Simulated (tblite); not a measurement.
## Geometry relaxation, with input and output: C₇H₁₃NOSi

C₇H₁₃NOSi, SMILES C[SiH2]CC(=O)NC1=CCC1, computed with GFN2-xTB geometry optimisation, gas phase (tblite 0.8.0).

It belongs to a series of runs on one base structure; here: constitutional isomer.

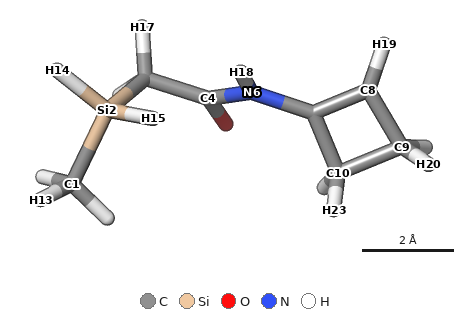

**Figure 1.** The structure as given in the input (stick view, seen on its broad side; atoms are numbered from 1 in the order of the input). Bond lengths as drawn: C–C 1.31 to 1.52 Å, C–H 1.09 to 1.14 Å, C–N 1.42 to 1.45 Å, C–O 1.26 Å, C–Si 1.85 to 1.88 Å, H–N 1.06 Å and H–Si 1.46 to 1.48 Å.

**Summary**

```csv
quantity,value
outcome,converged
total energy,−824.5202 eV
hardware,"1 CPU thread, shared host"
wall time,1.8 s
peak memory,0.18 GiB
```

**Input file**
```
{"job": {"kind": "relax", "xc": "GFN2-xTB", "basis": "xTB"}, "charge": 0, "multiplicity": 1}
C     -3.522900    -0.655200     0.815900
Si    -2.573700     0.955300     0.644400
C     -1.712900     0.914600    -0.996200
C     -0.377800     0.314700    -0.928200
O     -0.075100    -0.658600    -1.670200
N      0.609300     0.765300    -0.009500
C      1.919000     0.151500     0.045400
C      3.176600     0.506800    -0.091400
C      3.781700    -0.820800     0.152600
C      2.330100    -1.245400     0.275700
H     -4.170000    -0.813100    -0.092200
H     -2.827200    -1.493900     0.956600
H     -4.225700    -0.578400     1.684800
H     -3.585800     2.032700     0.650600
H     -1.568300     1.106400     1.690200
H     -2.335200     0.278700    -1.661100
H     -1.673500     1.975500    -1.407600
H      0.440600     1.566000     0.661900
H      3.622300     1.470800    -0.319900
H      4.354700    -0.886500     1.116600
H      4.271000    -1.271900    -0.729000
H      1.966700    -1.919700    -0.537100
H      2.171500    -1.667700     1.303600
```

The first line tells a small driver script what to run in tblite; the rest is the geometry in Å.

Command:
```bash
OMP_NUM_THREADS=1 python <driver script> task.json out
```

**Log**
```
step      E/eV     max force
  0    -823.39328    3.951
  1    -823.74092    3.324
  2    -823.90931    0.833
  3    -823.99186    0.986
  4    -824.07947    1.072
  5    -824.10979    0.439
  6    -824.14002    0.646
  7    -824.16962    0.394
  8    -824.18928    0.369
  9    -824.20783    0.320
 10    -824.22248    0.348
 11    -824.23571    0.248
 12    -824.24682    0.198
 13    -824.25618    0.233
 14    -824.26406    0.317
 15    -824.27256    0.296
 16    -824.28246    0.228
 17    -824.29200    0.245
 18    -824.30006    0.310
 19    -824.30789    0.323
 20    -824.31684    0.277
 21    -824.32777    0.271
 22    -824.33905    0.201
 23    -824.34919    0.196
 24    -824.35897    0.222
 25    -824.37034    0.353
 26    -824.38038    0.357
 27    -824.39132    0.236
 28    -824.39886    0.211
 29    -824.40569    0.192
 30    -824.41102    0.271
 31    -824.41919    0.208
 32    -824.42605    0.261
 33    -824.43348    0.259
 34    -824.43831    0.188
 35    -824.44282    0.110
 36    -824.44562    0.106
 37    -824.44841    0.114
 38    -824.45191    0.139
 39    -824.45554    0.134
 40    -824.45861    0.118
 41    -824.46137    0.124
 42    -824.46426    0.119
 43    -824.46735    0.119
 44    -824.47069    0.144
 45    -824.47430    0.157
 46    -824.47749    0.236
 47    -824.48149    0.125
 48    -824.48536    0.127
 49    -824.48834    0.118
 50    -824.49198    0.137
 51    -824.49575    0.128
 52    -824.49848    0.106
 53    -824.49997    0.083
 54    -824.50090    0.070
 55    -824.50170    0.053
 56    -824.50248    0.072
 57    -824.50324    0.064
 58    -824.50390    0.049
 59    -824.50427    0.038
 60    -824.50450    0.033
 61    -824.50469    0.030
 62    -824.50488    0.028
 63    -824.50509    0.033
 64    -824.50529    0.032
 65    -824.50549    0.029
 66    -824.50566    0.035
 67    -824.50582    0.028
 68    -824.50597    0.028
 69    -824.50614    0.029
 70    -824.50632    0.029
 71    -824.50649    0.028
 72    -824.50663    0.029
 73    -824.50680    0.031
 74    -824.50704    0.039
 75    -824.50731    0.043
 76    -824.50754    0.033
 77    -824.50769    0.033
 78    -824.50780    0.041
 79    -824.50794    0.036
 80    -824.50812    0.042
 81    -824.50830    0.033
 82    -824.50846    0.024
 83    -824.50860    0.031
 84    -824.50874    0.037
 85    -824.50888    0.025
 86    -824.50899    0.021
 87    -824.50907    0.016
 88    -824.50913    0.023
 89    -824.50919    0.020
 90    -824.50926    0.019
 91    -824.50935    0.024
 92    -824.50948    0.024
 93    -824.50963    0.028
 94    -824.50977    0.028
 95    -824.50989    0.028
 96    -824.51001    0.030
 97    -824.51015    0.033
 98    -824.51032    0.035
 99    -824.51051    0.031
100    -824.51071    0.026
101    -824.51093    0.043
102    -824.51117    0.054
103    -824.51140    0.047
104    -824.51162    0.033
105    -824.51182    0.045
106    -824.51210    0.061
107    -824.51250    0.059
108    -824.51309    0.044
109    -824.51347    0.039
110    -824.51378    0.044
111    -824.51394    0.045
112    -824.51408    0.029
113    -824.51417    0.029
114    -824.51427    0.029
115    -824.51436    0.027
116    -824.51451    0.029
117    -824.51460    0.024
118    -824.51470    0.021
119    -824.51476    0.015
120    -824.51480    0.016
121    -824.51484    0.015
122    -824.51491    0.020
123    -824.51501    0.025
124    -824.51512    0.025
125    -824.51521    0.020
126    -824.51528    0.020
127    -824.51537    0.024
128    -824.51549    0.030
129    -824.51566    0.029
130    -824.51582    0.032
131    -824.51595    0.032
132    -824.51605    0.026
133    -824.51615    0.017
134    -824.51622    0.029
135    -824.51630    0.019
136    -824.51637    0.019
137    -824.51648    0.021
138    -824.51659    0.022
139    -824.51678    0.030
140    -824.51702    0.034
141    -824.51735    0.046
142    -824.51767    0.039
143    -824.51788    0.022
144    -824.51801    0.020
145    -824.51813    0.023
146    -824.51827    0.026
147    -824.51843    0.028
148    -824.51859    0.024
149    -824.51872    0.030
150    -824.51883    0.023
151    -824.51892    0.019
152    -824.51900    0.017
153    -824.51908    0.020
154    -824.51916    0.017
155    -824.51924    0.018
156    -824.51932    0.021
157    -824.51941    0.022
158    -824.51949    0.022
159    -824.51958    0.016
160    -824.51965    0.016
161    -824.51971    0.016
162    -824.51978    0.017
163    -824.51983    0.017
164    -824.51988    0.020
165    -824.51994    0.016
166    -824.52000    0.021
167    -824.52005    0.018
168    -824.52009    0.011
169    -824.52011    0.012
170    -824.52014    0.015
171    -824.52018    0.014
172    -824.52021    0.012
173    -824.52024    0.009
```

**Trajectory as extended XYZ (Å, eV, eV/Å), 5 of the 174 frames kept, from step=0 to step=173**
```
23
Properties=species:S:1:pos:R:3:forces:R:3 step=0 energy=-823.39328
C    -3.5229   -0.6552    0.8159   -1.0720  -0.2330   0.0910
Si   -2.5737    0.9553    0.6444   -0.8010   0.3100   0.9500
C    -1.7129    0.9146   -0.9962   -0.2650   1.3120  -1.0810
C    -0.3778    0.3147   -0.9282    2.9520  -2.4740  -0.8810
O    -0.0751   -0.6586   -1.6702   -0.6410   2.2390   1.7800
N     0.6093    0.7653   -0.0095   -0.3220   0.2000  -0.1380
C     1.9190    0.1515    0.0454   -1.9700   0.4580   0.0960
C     3.1766    0.5068   -0.0914    1.2010   2.8040  -0.5910
C     3.7817   -0.8208    0.1526    0.4880  -0.0170  -0.0330
C     2.3301   -1.2454    0.2757   -1.2630  -2.9140   0.8180
H    -4.1700   -0.8131   -0.0922    0.7470  -0.0950   0.9090
H    -2.8272   -1.4939    0.9566   -0.5770   0.1840  -0.1060
H    -4.2257   -0.5784    1.6848    0.6980  -0.3510  -0.6950
H    -3.5858    2.0327    0.6506    0.2400   0.0190   0.0480
H    -1.5683    1.1064    1.6902   -0.0220   0.1230   0.2720
H    -2.3352    0.2787   -1.6611    0.5880   0.5780   0.0200
H    -1.6735    1.9755   -1.4076    0.1010  -1.2880   0.2760
H     0.4406    1.5660    0.6619    0.1930  -1.2050  -1.3400
H     3.6223    1.4708   -0.3199    0.0900  -0.1290   0.1020
H     4.3547   -0.8865    1.1166   -0.2420  -0.1180  -1.1280
H     4.2710   -1.2719   -0.7290    0.1900   0.2830   0.7090
H     1.9667   -1.9197   -0.5371    0.2150   0.1820   0.8580
H     2.1715   -1.6677    1.3036   -0.5290   0.1330  -0.9380
23
Properties=species:S:1:pos:R:3:forces:R:3 step=43 energy=-824.46735
C    -3.5252   -0.7118    0.8416    0.0150   0.0500   0.0130
Si   -2.6336    0.9493    0.6636    0.0050  -0.0560   0.0440
C    -1.6170    1.0128   -0.9619   -0.0290  -0.0450   0.0360
C    -0.4457    0.0915   -0.8010    0.0020  -0.0410   0.0510
O    -0.4751   -1.1010   -1.0155   -0.0690   0.0790  -0.0140
N     0.6651    0.7246   -0.3057    0.0360  -0.0480  -0.0100
C     1.8906    0.1259   -0.0791    0.0390   0.0350  -0.0710
C     3.1287    0.6119    0.0372    0.0390   0.0010   0.0230
C     3.7455   -0.7515    0.2118   -0.0050  -0.0290   0.0020
C     2.3008   -1.3066    0.1315   -0.0900   0.0780  -0.0050
H    -4.2029   -0.9005    0.0111    0.0520   0.0110   0.0410
H    -2.8131   -1.5337    0.8832   -0.0490   0.0510  -0.0310
H    -4.1114   -0.7228    1.7574    0.0170  -0.0630  -0.0320
H    -3.5830    2.0677    0.6860   -0.0190   0.0180  -0.0940
H    -1.6696    1.1559    1.7513    0.0160   0.0020   0.0800
H    -2.2200    0.6754   -1.7984   -0.0770  -0.0670  -0.0430
H    -1.2979    2.0329   -1.1641    0.0370   0.0010  -0.0070
H     0.6463    1.7320   -0.2337    0.0350   0.0030   0.0030
H     3.5454    1.6022    0.0184    0.0470  -0.0410   0.0000
H     4.2655   -0.9359    1.1503   -0.0190   0.0310   0.0390
H     4.3790   -1.0711   -0.6137    0.0460   0.0220  -0.0100
H     2.0936   -1.9993   -0.6813   -0.0240   0.0750   0.0180
H     1.9292   -1.7209    1.0668   -0.0040  -0.0680  -0.0340
23
Properties=species:S:1:pos:R:3:forces:R:3 step=86 energy=-824.50899
C    -3.5054   -0.7115    0.8728    0.0080  -0.0060   0.0040
Si   -2.6831    0.9814    0.6891    0.0000  -0.0020  -0.0010
C    -1.6223    0.9922   -0.9114    0.0050  -0.0070  -0.0020
C    -0.4408    0.0960   -0.7123    0.0030  -0.0080   0.0110
O    -0.5046   -1.1143   -0.7528   -0.0060   0.0070  -0.0030
N     0.7220    0.7644   -0.4225    0.0040  -0.0100  -0.0060
C     1.9330    0.1591   -0.1512   -0.0020  -0.0140  -0.0100
C     3.1716    0.6062    0.0741   -0.0100   0.0050  -0.0040
C     3.7333   -0.7787    0.2667    0.0080   0.0190   0.0010
C     2.2942   -1.2900    0.0002    0.0160  -0.0070   0.0050
H    -4.2645   -0.8727    0.1113    0.0080   0.0140   0.0030
H    -2.7663   -1.5012    0.7680    0.0080  -0.0070  -0.0050
H    -3.9825   -0.8219    1.8422    0.0030  -0.0010   0.0000
H    -3.6716    2.0583    0.5474   -0.0070   0.0070  -0.0010
H    -1.7994    1.2790    1.8249    0.0040   0.0110  -0.0030
H    -2.2231    0.5932   -1.7263   -0.0090  -0.0010  -0.0060
H    -1.3171    2.0036   -1.1711   -0.0010   0.0050  -0.0040
H     0.7202    1.7743   -0.4322   -0.0050   0.0090   0.0100
H     3.6297    1.5770    0.1092   -0.0090  -0.0030   0.0130
H     4.1142   -0.9905    1.2651   -0.0020  -0.0060  -0.0040
H     4.4712   -1.0893   -0.4718   -0.0020  -0.0020   0.0020
H     2.1713   -1.8905   -0.8977   -0.0120   0.0030   0.0020
H     1.8151   -1.7971    0.8342   -0.0010  -0.0040  -0.0020
23
Properties=species:S:1:pos:R:3:forces:R:3 step=130 energy=-824.51582
C    -3.3596   -0.6867    0.9555   -0.0070  -0.0100   0.0090
Si   -2.6791    1.0453    0.6182    0.0090   0.0010   0.0040
C    -1.6373    0.9823   -0.9914    0.0000  -0.0010  -0.0120
C    -0.4679    0.0763   -0.7657   -0.0070   0.0010  -0.0310
O    -0.5195   -1.1299   -0.8759   -0.0090  -0.0040  -0.0020
N     0.6668    0.7345   -0.3662    0.0030   0.0170  -0.0070
C     1.8784    0.1317   -0.0969    0.0080   0.0110  -0.0050
C     3.0932    0.5871    0.2210    0.0090  -0.0050   0.0260
C     3.6898   -0.7944    0.2933    0.0120  -0.0130   0.0090
C     2.2776   -1.3151   -0.0793    0.0110   0.0020  -0.0030
H    -4.2424   -0.8878    0.3536    0.0060  -0.0030   0.0080
H    -2.6170   -1.4406    0.7068    0.0110   0.0070   0.0010
H    -3.6345   -0.8175    1.9979   -0.0130   0.0060  -0.0060
H    -3.7456    2.0303    0.4044   -0.0130   0.0100   0.0020
H    -1.8004    1.5128    1.7008    0.0020  -0.0030   0.0030
H    -2.2496    0.5662   -1.7892    0.0020  -0.0100   0.0050
H    -1.3148    1.9782   -1.2895   -0.0080  -0.0020   0.0110
H     0.6437    1.7420   -0.2960    0.0010   0.0010   0.0010
H     3.5195    1.5603    0.3786   -0.0130  -0.0060  -0.0020
H     4.0410   -1.1017    1.2772    0.0000   0.0060   0.0150
H     4.4642   -1.0060   -0.4426   -0.0060  -0.0060  -0.0140
H     2.2031   -1.8215   -1.0383   -0.0030  -0.0070   0.0010
H     1.7857   -1.9189    0.6798    0.0030   0.0090  -0.0100
23
Properties=species:S:1:pos:R:3:forces:R:3 step=173 energy=-824.52024
C    -3.2152   -0.6664    1.0555   -0.0020  -0.0030   0.0030
Si   -2.6259    1.0696    0.5926    0.0010   0.0040  -0.0010
C    -1.6670    0.9755   -1.0663    0.0030   0.0000  -0.0010
C    -0.4838    0.0768   -0.8831    0.0010   0.0040  -0.0040
O    -0.5099   -1.1201   -1.0707   -0.0050  -0.0040  -0.0010
N     0.6301    0.7297   -0.4187    0.0010  -0.0010   0.0070
C     1.8290    0.1223   -0.1049   -0.0010   0.0020  -0.0020
C     3.0034    0.5612    0.3560    0.0010   0.0010   0.0010
C     3.6179   -0.8145    0.3602    0.0040   0.0040  -0.0020
C     2.2518   -1.3165   -0.1734   -0.0030   0.0020  -0.0030
H    -4.0541   -0.9765    0.4380   -0.0010   0.0010  -0.0010
H    -2.4191   -1.3913    0.9067    0.0000   0.0010   0.0050
H    -3.5323   -0.7200    2.0928    0.0000  -0.0050  -0.0020
H    -3.7448    2.0000    0.4016   -0.0010   0.0030  -0.0010
H    -1.7095    1.6140    1.6070   -0.0010   0.0010  -0.0010
H    -2.3134    0.5470   -1.8296    0.0050  -0.0010   0.0010
H    -1.3599    1.9681   -1.3904   -0.0040  -0.0010   0.0020
H     0.5823    1.7286   -0.2757   -0.0010  -0.0040   0.0000
H     3.3954    1.5227    0.6298   -0.0010   0.0000   0.0000
H     3.8935   -1.2005    1.3406    0.0000   0.0010   0.0040
H     4.4516   -0.9530   -0.3267    0.0080  -0.0040  -0.0020
H     2.2667   -1.7425   -1.1734    0.0010  -0.0030  -0.0040
H     1.7086   -1.9870    0.4880   -0.0040   0.0010   0.0020
```

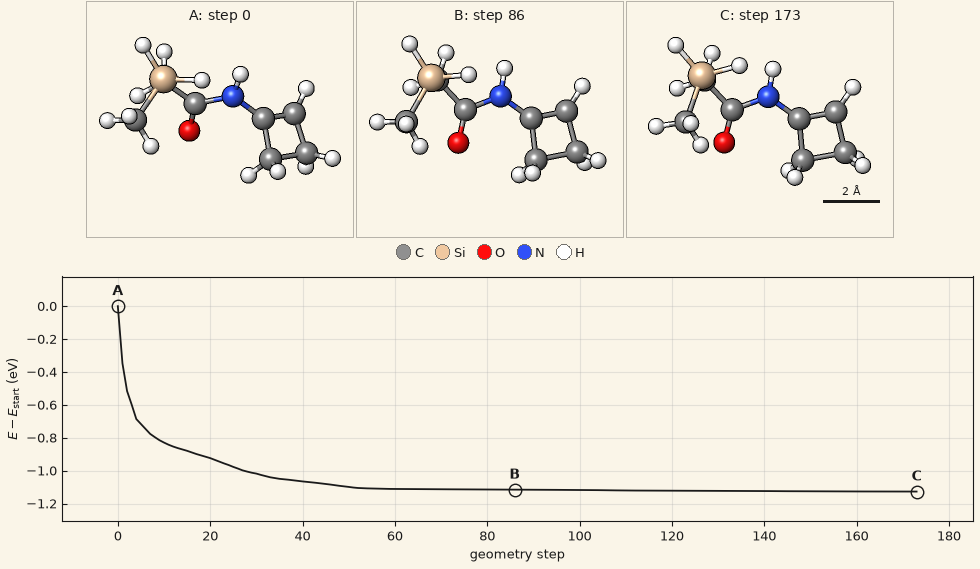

**Figure 2.** Frames of the relaxation (ball-and-stick view, seen at a tilt) above the curves, on which the letters mark them (steps are counted from 0).

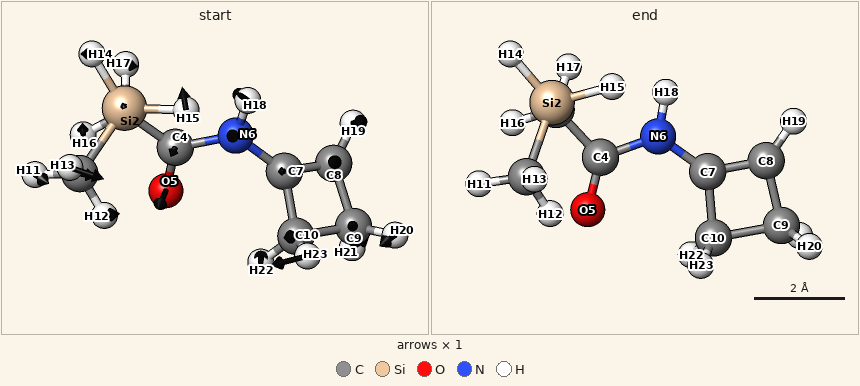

**Figure 3.** Before (left) and after (right) the relaxation, at one scale (ball-and-stick view, seen at a tilt). The black arrows give the displacements, at true length. Over 173 geometry steps the energy falls by 1.127 eV. Largest force component: 3 eV/Å at the start, 0.008 eV/Å at the end. The largest move after the best rigid fit is that of H23, 0.99 Å. Largest moves by element: H 0.99 Å, O 0.87 Å, C 0.49 Å, N 0.41 Å, Si 0.14 Å. Among the contacts that change: N6–C7 1.447 → 1.380 Å, Si2–C3 1.853 → 1.918 Å, C3–H17 1.139 → 1.088 Å, C4–N6 1.422 → 1.372 Å. Among the angles that change: C3–C4–N6 122.2° → 113.4°, C9–C10–H23 108.3° → 115.5°, H20–C9–H21 115.8° → 109.2°. (Atoms are counted from 1 in the order of the input.)

Hardware: one thread of Arm Neoverse V1. The machine was shared with other jobs.
